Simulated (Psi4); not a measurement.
# GeSiH3ClO (SMILES Cl[SiH]1[O][GeH2]1): CAM-B3LYP/def2-SVP (ints tolerance 1e-10, sweep point 5)

Aim: the vertical singlet–triplet gap of GeSiH3ClO at CAM-B3LYP/def2-SVP (ints tolerance 1e-10, sweep point 5), from 2 runs. The job is set up through a Python script.

The results are computed with Psi4 1.11.

4 further runs of the same task are left out: 4 set aside as unsound or not needed. Runs told in other sessions of the task aren't counted.

## 1. The structure to begin with

The species is GeSiH3ClO (7 atoms), meant as a singlet with charge 0. As SMILES, `Cl[SiH]1[O][GeH2]1`. The shape is that of a PBE0-D4/def2-TZVP optimisation.

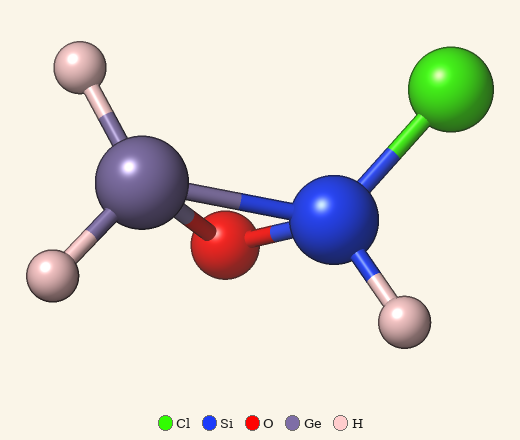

The structure, seen from a chosen angle (chlorine green, silicon blue, oxygen red, germanium purple, hydrogen pink).

## 2. A single-point energy at CAM-B3LYP/def2-SVP (ints tolerance 1e-10, sweep point 5)

The input, job.py:

```python
import psi4

psi4.set_memory('1600 MB')
psi4.set_num_threads(1)
psi4.core.set_output_file('output.dat', False)

m = psi4.geometry("""
0 1
Cl     1.78900372    -4.70315038     1.23909342
Si    -0.50890325    -1.96191366    -0.19237412
O      0.75551250     0.02494438    -2.18716902
Ge     0.08465973     2.17866525     0.61775147
H     -2.90639878    -3.19722763    -0.91538333
H     -1.70113146     4.29742618    -0.24226289
H      2.60309774     3.23256551     1.59398399
units bohr
symmetry c1
""")

psi4.set_options({
    'basis': 'def2-SVP',
    'reference': 'rks',
    'puream': True,
    'scf_type': 'direct',
    'dft_radial_points': 99,
    'dft_spherical_points': 590,
    'ints_tolerance': 1e-10,
    'maxiter': 60,
})

e_tot = psi4.energy("cam-b3lyp")
print(f'total energy {e_tot:.8f} hartree = {e_tot * 27.211386:.5f} eV')
for k, v in sorted(psi4.core.scalar_variables().items()):
    print(f'{k:45s} {v:18.10f}')
```

The run is started by

```console
$ python job.py
```

output.dat:

```text
=> Loading Basis Set <=

    Name: DEF2-SVP
    Role: ORBITAL
    Keyword: BASIS

         ---------------------------------------------------------
                                   SCF
                              RKS Reference
                        1 Threads,   1525 MiB Core
         ---------------------------------------------------------

  ==> Geometry <==

    Molecular point group: c1
    Full point group: C1

    Geometry (in Bohr), charge = 0, multiplicity = 1:

       Center              X                  Y                   Z               Mass
    ------------   -----------------  -----------------  -----------------  -----------------
         CL           1.374312745525    -4.359712489817     0.924318963638    34.968852682000
         SI          -0.923594224475    -1.618475769817    -0.507148576362    27.976926534650
         O            0.340821525525     0.368382270183    -2.501943476362    15.994914619570
         GE          -0.330031244475     2.522103140183     0.302977013638    73.921177761000
         H           -3.321089754475    -2.853789739817    -1.230157786362     1.007825032230
         H           -2.115822434475     4.640864070183    -0.557037346362     1.007825032230
         H            2.188406765525     3.576003400183     1.279209533638     1.007825032230

  Running in c1 symmetry.

  Rotational constants: A =      0.27191  B =      0.04407  C =      0.04140 [cm^-1]
  Rotational constants: A =   8151.62440  B =   1321.09244  C =   1241.01501 [MHz]
  Nuclear repulsion =  422.338159477213594

  Charge       = 0
  Multiplicity = 1
  Electrons    = 74
  Nalpha       = 37
  Nbeta        = 37

  ==> Algorithm <==

  SCF Algorithm Type is DIRECT.
  DIIS enabled.
  MOM disabled.
  Fractional occupation disabled.
  Guess Type is SAD.
  Energy threshold   = 1.00e-06
  Density threshold  = 1.00e-06
  Integral threshold = 1.00e-10

  ==> Primary Basis <==

  Basis Set: DEF2-SVP
    Blend: DEF2-SVP
    Number of shells: 43
    Number of basis functions: 97
    Number of Cartesian functions: 103
    Spherical Harmonics?: true
    Max angular momentum: 2

  ==> DFT Potential <==

   => LibXC <=

    Version 7.1.2

   => Composite Functional: CAM-B3LYP <=

    CAM-B3LYP Hyb-GGA Exchange-Correlation Functional

    Deriv               =              1
    GGA                 =           TRUE
    Meta                =          FALSE

    Exchange Hybrid     =           TRUE
    MP2 Hybrid          =          FALSE

   => Exchange Functionals <=

    0.3500         Becke 88 [omega = 0.3300]
    0.4600   Short-range recipe for B88 functional - erf [omega = 0.3300]

   => Exact (HF) Exchange <=

    0.4600            HF,LR [omega = 0.3300]
    0.1900               HF

   => Correlation Functionals <=

    0.1900   Vosko, Wilk & Nusair (VWN5)
    0.8100   Lee, Yang & Parr

   => LibXC Density Thresholds  <==

    XC_HYB_GGA_XC_CAM_B3LYP:  1.00E-14

   => Molecular Quadrature <=

    Radial Scheme          =       TREUTLER
    Pruning Scheme         =           NONE
    Nuclear Scheme         =       TREUTLER

    Blocking Scheme        =         OCTREE
    BS radius alpha        =              1
    Pruning alpha          =              1
    Radial Points          =             99
    Spherical Points       =            590
    Total Points           =         385103
    Total Blocks           =           2799
    Max Points             =            256
    Max Functions          =             90
    Weights Tolerance      =       1.00E-15

   => Loading Basis Set <=

    Name: (DEF2-SVP AUX)
    Role: JKFIT
    Keyword: DF_BASIS_SCF

  Starting with a DF guess...

  ==> Integral Setup <==

  DFHelper Memory: AOs need 0.133 GiB; user supplied 0.381 GiB.
  SCF_SUBTYPE=INCORE selected. In-core MEM_DF algorithm will be used.
  Using in-core AOs.

  ==> MemDFJK: Density-Fitted J/K Matrices <==

    J tasked:                   Yes
    K tasked:                   Yes
    wK tasked:                  Yes
    Omega:                3.300E-01
    Memory [MiB]:               390
    Algorithm:                 Core
    Schwarz Cutoff:           1E-10
    Mask sparsity (%):       7.3759
    Fitting Condition:        1E-10

   => Auxiliary Basis Set <=

  Basis Set: (DEF2-SVP AUX)
    Blend: DEF2-UNIVERSAL-JKFIT
    Number of shells: 179
    Number of basis functions: 653
    Number of Cartesian functions: 834
    Spherical Harmonics?: true
    Max angular momentum: 5

  Cached 100.0% of DFT collocation blocks in 0.736 [GiB].

  Minimum eigenvalue in the overlap matrix is 8.1579812575E-03.
  Reciprocal condition number of the overlap matrix is 1.8299848911E-03.
    Using symmetric orthogonalization.

  ==> Pre-Iterations <==

  SCF Guess: Superposition of Atomic Densities via on-the-fly atomic UHF (no occupation information).

   -------------------------
    Irrep   Nso     Nmo
   -------------------------
     A         97      97
   -------------------------
    Total      97      97
   -------------------------

  ==> Iterations <==

                           Total Energy        Delta E     RMS |[F,P]|

   @DF-RKS iter SAD: -2899.88057348656594   -2.89988e+03   0.00000e+00
   @DF-RKS iter   1: -2901.93082788163156   -2.05025e+00   2.45824e-02 ADIIS/DIIS
   @DF-RKS iter   2: -2900.66062945844669    1.27020e+00   4.09170e-02 ADIIS/DIIS
   @DF-RKS iter   3: -2903.31534212856786   -2.65471e+00   2.12198e-03 ADIIS/DIIS
   @DF-RKS iter   4: -2903.32420438862528   -8.86226e-03   5.37705e-04 ADIIS/DIIS
   @DF-RKS iter   5: -2903.32523771023307   -1.03332e-03   1.73076e-04 ADIIS/DIIS
   @DF-RKS iter   6: -2903.32534877594753   -1.11066e-04   3.24754e-05 DIIS
   @DF-RKS iter   7: -2903.32535590882571   -7.13288e-06   8.10379e-06 DIIS
   @DF-RKS iter   8: -2903.32535641882896   -5.10003e-07   2.62740e-06 DIIS
   @DF-RKS iter   9: -2903.32535647914847   -6.03195e-08   6.47039e-07 DIIS

  DF guess converged.

  ==> DirectJK: Integral-Direct J/K Matrices <==

    J tasked:                  Yes
    K tasked:                  Yes
    wK tasked:                 Yes
    Omega:               3.300E-01
    Integrals threads:           1
    Screening Type:           CSAM
    Screening Cutoff:        1E-10
    Incremental Fock:           No

   @RKS iter  10: -2903.32528825818827   -2.90333e+03   1.34700e-06 DIIS
   @RKS iter  11: -2903.32528827018587   -1.19976e-08   2.56012e-07 DIIS
  Energy and wave function converged.

  ==> Post-Iterations <==

   Electrons on quadrature grid:
      Ntotal   =   73.9999998612 ; deviation = -1.388e-07

    Orbital Energies [Eh]
    ---------------------

    Doubly Occupied:

       1A   -398.795255     2A   -101.577344     3A    -66.255968
       4A    -49.856575     5A    -44.393615     6A    -44.391714
       7A    -44.391712     8A    -19.198018     9A     -9.534056
      10A     -7.301336    11A     -7.295460    12A     -7.295000
      13A     -6.316281    14A     -5.421204    15A     -4.495151
      16A     -4.489357    17A     -4.489285    18A     -3.784910
      19A     -3.783708    20A     -3.781727    21A     -1.319596
      22A     -1.315438    23A     -1.314906    24A     -1.310925
      25A     -1.309987    26A     -1.038530    27A     -0.915333
      28A     -0.631684    29A     -0.591694    30A     -0.484594
      31A     -0.474463    32A     -0.450587    33A     -0.430712
      34A     -0.408078    35A     -0.392960    36A     -0.369758
      37A     -0.306306

    Virtual:

      38A     -0.006252    39A      0.035096    40A      0.064673
      41A      0.097648    42A      0.114543    43A      0.152837
      44A      0.193814    45A      0.206597    46A      0.251691
      47A      0.287758    48A      0.323968    49A      0.399534
      50A      0.410387    51A      0.433917    52A      0.442314
      53A      0.456854    54A      0.469548    55A      0.494880
      56A      0.519326    57A      0.572167    58A      0.584845
      59A      0.614455    60A      0.633653    61A      0.703875
      62A      0.753578    63A      0.793566    64A      0.819421
      65A      0.853565    66A      0.859615    67A      0.874217
      68A      0.930889    69A      0.936725    70A      1.005189
      71A      1.040129    72A      1.043248    73A      1.086273
      74A      1.171893    75A      1.178630    76A      1.253601
      77A      1.372140    78A      1.519493    79A      1.548060
      80A      1.630454    81A      1.646183    82A      1.664745
      83A      1.720726    84A      1.810219    85A      1.936993
      86A      2.032845    87A      2.171053    88A      2.425935
      89A      2.457165    90A      2.562089    91A      2.661060
      92A      2.713264    93A      2.817745    94A      2.837688
      95A      2.846549    96A      2.983965    97A      3.229162

    Final Occupation by Irrep:
              A
    DOCC [    37 ]
    NA   [    37 ]
    NB   [    37 ]

  @RKS Final Energy: -2903.32528827018587

   => Energetics <=

    Nuclear Repulsion Energy =            422.3381594772135941
    One-Electron Energy =               -4877.9507713434068137
    Two-Electron Energy =                1658.8110619110186690
    DFT Exchange-Correlation Energy =    -106.5237383150112862
    Empirical Dispersion Energy =           0.0000000000000000
    VV10 Nonlocal Energy =                  0.0000000000000000
    Total Energy =                      -2903.3252882701858653

Computation Completed

Properties will be evaluated at   0.000000,   0.000000,   0.000000 [a0]

Properties computed using the SCF density matrix

 Multipole Moments:

 ------------------------------------------------------------------------------------
     Multipole            Electronic (a.u.)      Nuclear  (a.u.)        Total (a.u.)
 ------------------------------------------------------------------------------------

 L = 1.  Multiply by 2.5417464519 to convert [e a0] to [Debye]
 Dipole X            :          0.1391296           -0.6499355           -0.5108059
 Dipole Y            :          8.1115218           -7.7563367            0.3551851
 Dipole Z            :          2.7736572           -2.2149267            0.5587305
 Magnitude           :                                                    0.8362170

 ------------------------------------------------------------------------------------

	total time  =         13 seconds =       0.22 minutes
```

On the terminal:

```text
total energy -2903.32528827 hartree = -79003.50510 eV
CURRENT ENERGY                                  -2903.3252882702
CURRENT REFERENCE ENERGY                        -2903.3252882702
DD SOLVATION ENERGY                                 0.0000000000
DFT FUNCTIONAL TOTAL ENERGY                     -2903.3252882702
DFT TOTAL ENERGY                                -2903.3252882702
DFT VV10 ENERGY                                     0.0000000000
DFT XC ENERGY                                    -106.5237383150
GRID ELECTRONS ALPHA                               36.9999999306
GRID ELECTRONS BETA                                36.9999999306
GRID ELECTRONS TOTAL                               73.9999998612
NUCLEAR REPULSION ENERGY                          422.3381594772
ONE-ELECTRON ENERGY                             -4877.9507713434
PCM POLARIZATION ENERGY                             0.0000000000
PE ENERGY                                           0.0000000000
SCF ITERATION ENERGY                            -2903.3252882702
SCF ITERATIONS                                     11.0000000000
SCF TOTAL ENERGY                                -2903.3252882702
TWO-ELECTRON ENERGY                              1658.8110619110
XC GRID RADIAL POINTS                              99.0000000000
XC GRID SPHERICAL POINTS                          590.0000000000
XC GRID TOTAL POINTS                           385103.0000000000
```

It took 14 s on 1 thread of INTEL XEON PLATINUM 8581C at 2.10GHz (Emerald Rapids), shared host; peak memory 1.1 GiB.

(Continued in part 2 of 2.)
